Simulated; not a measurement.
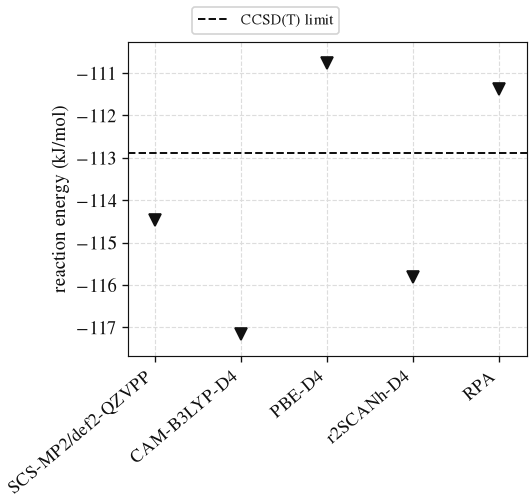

Electronic reaction energy of CH₇BOSSi (OBCS[SiH3]) + SiNH₅ (N[SiH3]) → BSiNH₆O (OBN[SiH3]) + CH₆SSi (CS[SiH3]) (SMILES in brackets) at several levels (functionals in def2-TZVPP unless a basis is named), isolated molecules at PBE0-D4 triple-zeta geometries, minima by their frequencies, no zero-point or thermal terms. The line is frozen-core CCSD(T) at the basis limit (MP2 extrapolated from triple and quadruple zeta, plus CCSD(T) less MP2 in a smaller set). RPA holds a correlation term that converges slowly with the basis, so part of the distance to the limit is basis error. The distance of SCS-MP2/def2-QZVPP to the limit includes basis error.

What range do the values span, the line included?

From −117.2 kJ/mol (CAM-B3LYP-D4) to −110.8 kJ/mol (PBE-D4).

Give the values.

| level | kJ/mol | less CCSD(T) limit |
| --- | --- | --- |
| SCS-MP2/def2-QZVPP | −114.5 | −1.6 |
| CAM-B3LYP-D4 | −117.2 | −4.3 |
| PBE-D4 | −110.8 | 2.1 |
| r2SCANh-D4 | −115.8 | −2.9 |
| RPA | −111.4 | 1.5 |
| CCSD(T) limit | −112.9 | 0.0 |

Known limits of this run: one conformer of each flexible molecule.
